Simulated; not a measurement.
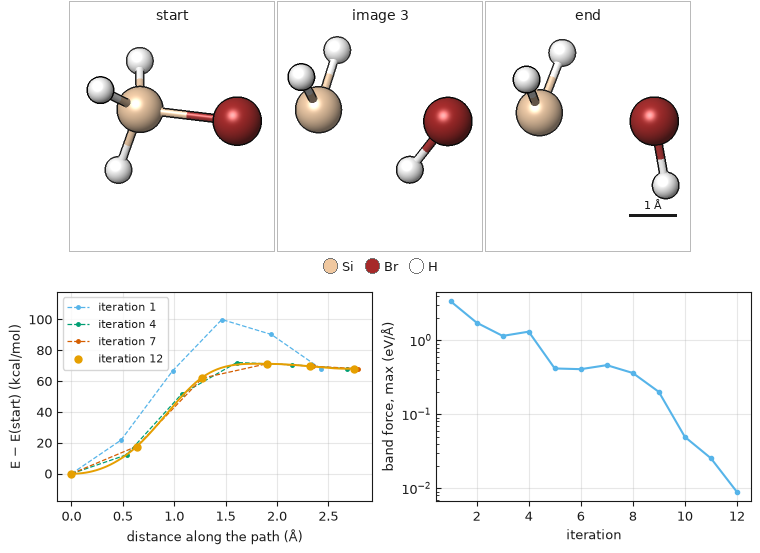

NEB run on SiH3Br. Images are numbered from 0 (start) to 5 (end). The plot follows the band through its iterations. Style: ball-and-stick. Shown at a tilt.

All numbers below come from an electronic-structure code, RKS B3LYP-D4/def2-TZVP. Run with 4 movable images; climbing image.

> Did the band converge, and can the barrier be trusted?

The run is converged, with reservations. The band converged in 12 iterations. The largest component of the band force went from 3.4 to 0.0089 eV/Å. The climbing image converged on the top of the path. Its curvatures weren't checked. The largest force component is 0.28 eV/Å at the start and 0.22 eV/Å at the end; unless such forces sit on atoms held in place, that end is no minimum, and the barrier measured from it can be far off. The first iteration put the highest image at 100.0 kcal/mol. The energy climbs by 71.2 kcal/mol to image 3 and then falls by 3.2 kcal/mol, so the end point sits at +68.1 kcal/mol.

Cost: 71 s on 2 threads of Intel Xeon 6975P-C, with other jobs on the host.
